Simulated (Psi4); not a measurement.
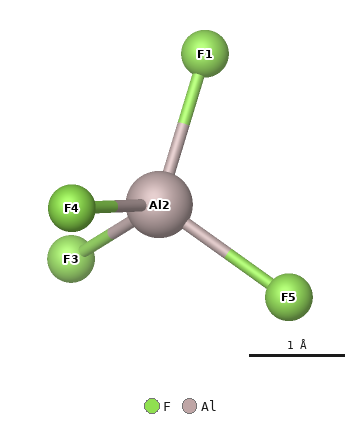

The structure (ball-and-stick view, seen at a tilt; atoms are numbered from 1 in the order of the input). Sticks mark near contacts. Bond lengths as drawn: Al–F 1.69 Å.

# Property calculation, with input and output: AlF4 (charge −1)

- system: AlF4, charge −1, SMILES [F][Al-]([F])([F])[F]
- method: wB97X-D/cc-pV(T+d)Z, RKS (Psi4 1.11)

The geometry comes from this level: PBE0-D4/def2-TZVPD.

Input (calc.in)
```
memory 1.6 GB

molecule system {
  -1 1
  F     -0.101500    -0.294000     1.660000
  Al     0.000000     0.000000     0.000000
  F     -1.343000     0.895800    -0.496200
  F      0.034500    -1.469900    -0.831000
  F      1.409900     0.868100    -0.332800
  units angstrom
  symmetry c1
}

set {
  basis cc-pV(T+d)Z
  puream true
  scf_type df
  dft_radial_points 99
  dft_spherical_points 590
}

energy_value, wavefunction = energy('wb97x-d', return_wfn=True)
oeprop(wavefunction, 'DIPOLE', 'QUADRUPOLE', 'MULLIKEN_CHARGES', 'LOWDIN_CHARGES', title='WB97X-D')
```

Run as:
```bash
psi4 calc.in calc.out -n 1
```

Log
```
Psi4 1.11 release

   => Loading Basis Set <=

    Name: CC-PV(T+D)Z
    Role: ORBITAL
    Keyword: BASIS

   => WB97X-D: Empirical Dispersion <=

    Chai and Head-Gordon Dispersion Correction

        s6 =       1.000000

         ---------------------------------------------------------
                                   SCF
                              RKS Reference
                        1 Threads,   1525 MiB Core
         ---------------------------------------------------------

  ==> Geometry <==

    Molecular point group: c1
    Full point group: C1

    Geometry (in Angstrom), charge = -1, multiplicity = 1:

       Center              X                  Y                   Z               Mass
    ------------   -----------------  -----------------  -----------------  -----------------
         F           -0.101481550497    -0.294000000000     1.660000000000    18.998403162730
         AL           0.000018449503     0.000000000000     0.000000000000    26.981538530000
         F           -1.342981550497     0.895800000000    -0.496200000000    18.998403162730
         F            0.034518449503    -1.469900000000    -0.831000000000    18.998403162730
         F            1.409918449503     0.868100000000    -0.332800000000    18.998403162730

  Running in c1 symmetry.

  Rotational constants: A =      0.11666  B =      0.11666  C =      0.11666 [cm^-1]
  Rotational constants: A =   3497.37783  B =   3497.33105  C =   3497.28129 [MHz]
  Nuclear repulsion =  239.890506033856099

  Charge       = -1
  Multiplicity = 1
  Electrons    = 50
  Nalpha       = 25
  Nbeta        = 25

  ==> Algorithm <==

  SCF Algorithm Type is DF.
  DIIS enabled.
  MOM disabled.
  Fractional occupation disabled.
  Guess Type is SAD.
  Energy threshold   = 1.00e-06
  Density threshold  = 1.00e-06
  Integral threshold = 1.00e-12

  ==> Primary Basis <==

  Basis Set: CC-PV(T+D)Z
    Blend: CC-PV(T+D)Z
    Number of shells: 53
    Number of basis functions: 159
    Number of Cartesian functions: 185
    Spherical Harmonics?: true
    Max angular momentum: 3

  ==> DFT Potential <==

   => LibXC <=

    Version 7.1.2

   => Composite Functional: WB97X-D <=

    wB97X-D Hyb-GGA Exchange-Correlation Functional

    Deriv               =              1
    GGA                 =           TRUE
    Meta                =          FALSE

    Exchange Hybrid     =           TRUE
    MP2 Hybrid          =          FALSE

   => Exchange-Correlation Functionals <=

    1.0000   wB97X-D range-separated functional

   => Exact (HF) Exchange <=

    0.7780            HF,LR [omega = 0.2000]
    0.2220               HF

   => LibXC Density Thresholds  <==

    XC_HYB_GGA_XC_WB97X_D:  1.00E-14

   => Molecular Quadrature <=

    Radial Scheme          =       TREUTLER
    Pruning Scheme         =           NONE
    Nuclear Scheme         =       TREUTLER

    Blocking Scheme        =         OCTREE
    BS radius alpha        =              1
    Pruning alpha          =              1
    Radial Points          =             99
    Spherical Points       =            590
    Total Points           =         281964
    Total Blocks           =           2119
    Max Points             =            256
    Max Functions          =            159
    Weights Tolerance      =       1.00E-15

   => Loading Basis Set <=

    Name: (CC-PV(T+D)Z AUX)
    Role: JKFIT
    Keyword: DF_BASIS_SCF

  ==> Integral Setup <==

  DFHelper Memory: AOs need 0.243 GiB; user supplied 0.243 GiB.
  SCF_SUBTYPE=INCORE selected. In-core MEM_DF algorithm will be used.
  Using in-core AOs.

  ==> MemDFJK: Density-Fitted J/K Matrices <==

    J tasked:                   Yes
    K tasked:                   Yes
    wK tasked:                  Yes
    Omega:                2.000E-01
    Memory [MiB]:               249
    Algorithm:                 Core
    Schwarz Cutoff:           1E-12
    Mask sparsity (%):       4.2245
    Fitting Condition:        1E-10

   => Auxiliary Basis Set <=

  Basis Set: (CC-PV(T+D)Z AUX)
    Blend: CC-PVTZ-JKFIT
    Number of shells: 137
    Number of basis functions: 437
    Number of Cartesian functions: 529
    Spherical Harmonics?: true
    Max angular momentum: 4

  Cached 50.0% of DFT collocation blocks in 0.439 [GiB].

  Minimum eigenvalue in the overlap matrix is 2.5497250561E-03.
  Reciprocal condition number of the overlap matrix is 6.3682084193E-04.
    Using symmetric orthogonalization.

  ==> Pre-Iterations <==

  SCF Guess: Superposition of Atomic Densities via on-the-fly atomic UHF (no occupation information).

   -------------------------
    Irrep   Nso     Nmo
   -------------------------
     A        159     159
   -------------------------
    Total     159     159
   -------------------------

  ==> Iterations <==

                           Total Energy        Delta E     RMS |[F,P]|

   @DF-RKS iter SAD:  -640.71077665373855   -6.40711e+02   0.00000e+00
   @DF-RKS iter   1:  -642.00214376957217   -1.29137e+00   5.93181e-03 ADIIS/DIIS
   @DF-RKS iter   2:  -641.94453115884164    5.76126e-02   7.07313e-03 ADIIS/DIIS
   @DF-RKS iter   3:  -642.26113685946041   -3.16606e-01   2.58708e-04 ADIIS/DIIS
   @DF-RKS iter   4:  -642.26146677337931   -3.29914e-04   9.36967e-05 DIIS
   @DF-RKS iter   5:  -642.26151853058002   -5.17572e-05   9.31831e-06 DIIS
   @DF-RKS iter   6:  -642.26151937051316   -8.39933e-07   1.14745e-06 DIIS
   @DF-RKS iter   7:  -642.26151940345403   -3.29409e-08   3.47847e-07 DIIS
  Energy and wave function converged.

  ==> Post-Iterations <==

   Electrons on quadrature grid:
      Ntotal   =   49.9999971719 ; deviation = -2.828e-06

    Orbital Energies [Eh]
    ---------------------

    Doubly Occupied:

       1A    -55.983497     2A    -24.556570     3A    -24.556560
       4A    -24.556555     5A    -24.556550     6A     -4.037858
       7A     -2.577698     8A     -2.577697     9A     -2.577696
      10A     -1.044582    11A     -1.028327    12A     -1.028320
      13A     -1.028317    14A     -0.374697    15A     -0.326728
      16A     -0.326726    17A     -0.326724    18A     -0.294752
      19A     -0.294751    20A     -0.287425    21A     -0.287424
      22A     -0.287424    23A     -0.262783    24A     -0.262781
      25A     -0.262778

    Virtual:

      26A      0.286991    27A      0.333034    28A      0.333037
      29A      0.333038    30A      0.518053    31A      0.518055
      32A      0.518059    33A      0.540845    34A      0.560443
      35A      0.560452    36A      0.632007    37A      0.632023
      38A      0.632028    39A      0.956235    40A      0.956273
      41A      0.962222    42A      0.962230    43A      0.962236
      44A      0.976619    45A      1.114979    46A      1.114986
      47A      1.114988    48A      1.166044    49A      1.166054
      50A      1.166066    51A      1.230613    52A      1.230620
      53A      1.230638    54A      1.246435    55A      1.246442
      56A      1.246451    57A      1.352600    58A      1.352602
      59A      1.358765    60A      1.463582    61A      1.463593
      62A      1.463601    63A      1.839259    64A      1.839261
      65A      1.839264    66A      1.857943    67A      2.255291
      68A      2.255294    69A      2.255296    70A      2.282606
      71A      2.282607    72A      2.424324    73A      2.424334
      74A      2.424342    75A      2.513733    76A      2.513751
      77A      2.513762    78A      2.669738    79A      2.669743
      80A      2.744650    81A      2.744663    82A      2.744667
      83A      2.760412    84A      2.765658    85A      2.765662
      86A      2.765684    87A      3.100414    88A      3.100420
      89A      3.100471    90A      3.625721    91A      3.625736
      92A      3.711842    93A      3.894969    94A      3.894974
      95A      3.894984    96A      4.953590    97A      4.953591
      98A      4.953595    99A      4.995596   100A      4.995604
     101A      4.995610   102A      5.056638   103A      5.120191
     104A      5.120196   105A      5.543350   106A      5.543367
     107A      5.543389   108A      7.160273   109A      7.160278
     110A      7.160281   111A      7.171609   112A      7.171612
     113A      7.184736   114A      7.184740   115A      7.184741
     116A      7.190184   117A      7.190195   118A      7.190197
     119A      7.191929   120A      7.201301   121A      7.201307
     122A      7.201314   123A      7.201323   124A      7.211946
     125A      7.211948   126A      7.211948   127A      7.218423
     128A      7.228180   129A      7.228185   130A      7.228190
     131A      7.247805   132A      7.247808   133A      7.247808
     134A      7.252661   135A      7.252664   136A      8.574981
     137A      8.574993   138A      8.574999   139A      8.587275
     140A      8.587275   141A      8.680926   142A      8.680939
     143A      8.680950   144A      8.815919   145A      8.844826
     146A      8.844833   147A      8.844843   148A      8.897223
     149A      8.897224   150A      8.897238   151A      8.941348
     152A      8.941351   153A      9.006992   154A      9.007006
     155A      9.007009   156A     11.319215   157A     11.319220
     158A     11.319256   159A     12.062165

    Final Occupation by Irrep:
              A
    DOCC [    25 ]
    NA   [    25 ]
    NB   [    25 ]

  @DF-RKS Final Energy:  -642.26151940345403

   => Energetics <=

    Nuclear Repulsion Energy =            239.8905060338560986
    One-Electron Energy =               -1387.0226214619851817
    Two-Electron Energy =                 548.4527447227835637
    DFT Exchange-Correlation Energy =     -43.5810304800756896
    Empirical Dispersion Energy =          -0.0011182180328122
    VV10 Nonlocal Energy =                  0.0000000000000000
    Total Energy =                       -642.2615194034540309

Computation Completed

Properties will be evaluated at   0.000000,   0.000000,   0.000000 [a0]

Properties computed using the SCF density matrix

 Multipole Moments:

 ------------------------------------------------------------------------------------
     Multipole            Electronic (a.u.)      Nuclear  (a.u.)        Total (a.u.)
 ------------------------------------------------------------------------------------

 L = 1.  Multiply by 2.5417464519 to convert [e a0] to [Debye]
 Dipole X            :          0.0000719            0.0000076            0.0000796
 Dipole Y            :         -0.0000273            0.0000000           -0.0000273
 Dipole Z            :          0.0000085            0.0000000            0.0000085
 Magnitude           :                                                    0.0000846

 ------------------------------------------------------------------------------------

	total time  =         11 seconds =       0.18 minutes

Properties will be evaluated at   0.000000,   0.000000,   0.000000 [a0]

Properties computed using the WB97X-D density matrix

 Multipole Moments:

 ------------------------------------------------------------------------------------
     Multipole            Electronic (a.u.)      Nuclear  (a.u.)        Total (a.u.)
 ------------------------------------------------------------------------------------

 L = 1.  Multiply by 2.5417464519 to convert [e a0] to [Debye]
 Dipole X            :          0.0000719            0.0000076            0.0000796
 Dipole Y            :         -0.0000273            0.0000000           -0.0000273
 Dipole Z            :          0.0000085            0.0000000            0.0000085
 Magnitude           :                                                    0.0000846

 L = 2.  Multiply by 1.3450342976 to convert [e a0^2] to [Debye ang]
 Quadrupole XX       :       -151.1855264          122.2255345          -28.9599919
 Quadrupole XY       :         -0.0001284            0.0001363            0.0000079
 Quadrupole XZ       :         -0.0007673            0.0007193           -0.0000481
 Quadrupole YY       :       -151.1901792          122.2299618          -28.9602174
 Quadrupole YZ       :         -0.0016345            0.0015189           -0.0001156
 Quadrupole ZZ       :       -151.1912871          122.2310552          -28.9602319
 Traceless XX        :          0.0034712           -0.0033160            0.0001552
 Traceless YY        :         -0.0011816            0.0011113           -0.0000703
 Traceless ZZ        :         -0.0022896            0.0022047           -0.0000849

 ------------------------------------------------------------------------------------
  Mulliken Charges: (a.u.)
   Center  Symbol    Alpha    Beta     Spin     Total
       1     F     4.73269  4.73269  0.00000 -0.46538
       2    AL     6.06920  6.06920  0.00000  0.86160
       3     F     4.73270  4.73270  0.00000 -0.46540
       4     F     4.73270  4.73270  0.00000 -0.46539
       5     F     4.73271  4.73271  0.00000 -0.46542

   Total alpha = 25.00000, Total beta = 25.00000, Total charge = -1.00000

  Lowdin Charges: (a.u.)
   Center  Symbol    Alpha    Beta     Spin     Total
       1     F     4.49341  4.49341  0.00000  0.01318
       2    AL     7.02636  7.02636  0.00000 -1.05272
       3     F     4.49341  4.49341  0.00000  0.01318
       4     F     4.49342  4.49342  0.00000  0.01317
       5     F     4.49340  4.49340  0.00000  0.01320

  Total alpha = 25.00000, Total beta = 25.00000, Total charge = -1.00000

    Psi4 run time: 0:00:11.75
```

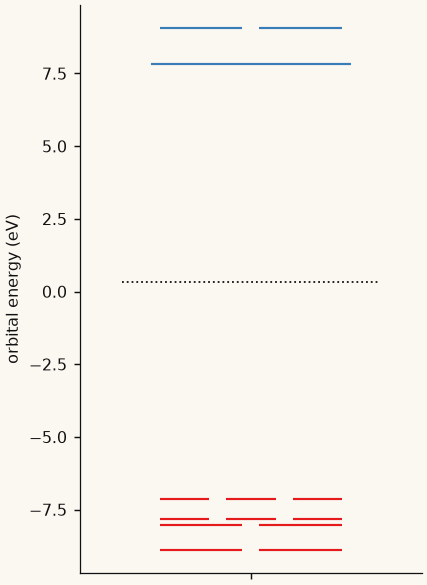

Orbital energies near the frontier; the dotted line parts filled from empty levels, and levels within 0.02 eV of each other stand side by side. Highest filled −7.15 eV, lowest empty 7.81 eV, 14.96 eV apart.

Summary

- outcome: converged
- total energy: −642.261519 hartree
- dispersion energy: −0.001118 hartree
- basis functions: 159
- HOMO: −7.15 eV
- LUMO: 7.81 eV
- hardware: 1 thread of AMD EPYC (Zen 5), 16 GiB of memory available, shared host
- wall time: 13 s
- peak memory: 0.99 GiB
